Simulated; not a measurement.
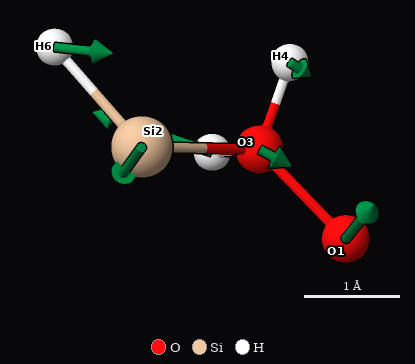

A relaxation of SiH$_{3}$O$_{2}$ (charge −1). The starting structure is drawn; green arrows show the displacements, at their true length. The two geometries are superimposed by the best rigid fit.

A ball-and-stick model, seen from a free direction.

The calculation used RKS PBE-D4/def2-SVPD.

Input
```yaml
crystal:
  periodic: [false, false, false]
  atoms:
    - {symbol: O, position_ang: [-1.698899, -0.175294, 0.053673]}
    - {symbol: Si, position_ang: [0.624392, -0.346799, 1.104796]}
    - {symbol: O, position_ang: [-0.417717, 0.031721, -0.187403]}
    - {symbol: H, position_ang: [-0.030979, -0.469757, -0.922149]}
    - {symbol: H, position_ang: [-0.162257, 0.942161, -0.403594]}
    - {symbol: H, position_ang: [1.977036, -0.103641, 0.747542]}
basis:
  gaussian: {orbitals: def2-SVPD}
total_charge: -1
hamiltonian: {xc: pbe, dispersion: d4}
relax: {f_tol: 0.03, max_steps: 250}
```

Launched with:
```bash
dft run in.yaml --threads 2 --pin off --events-out ev --progress --plain --max-ram 4352MiB
```

> Describe the change and its energy.

The largest move after the best rigid fit is that of H5, 1.37 Å. Largest moves by element: H 1.37 Å, O 1.06 Å, Si 0.93 Å. Among the contacts that change: O3–H5 0.970 → 2.426 Å, Si2–H5 2.134 → 1.579 Å, Si2–O3 1.703 → 1.926 Å, O1–O3 1.320 → 1.500 Å. New bonds form: Si2–H5 (2.13 → 1.58 Å). Bonds break: O3–H5 (0.97 → 2.43 Å). Among the angles between lasting bonds that change: O3–Si2–H6 110.7° → 92.6°, O1–O3–H4 116.4° → 101.5°, Si2–O3–H4 102.5° → 107.0°. Among other motions, groups turn about Si2–O3 by about 90°. After 16 geometry steps the energy has fallen by 161.8 kcal/mol. Largest force component: 8.6 eV/Å at the start, 0.016 eV/Å at the end. The run took 21 s on 2 threads of Arm Neoverse V2, on a shared host.
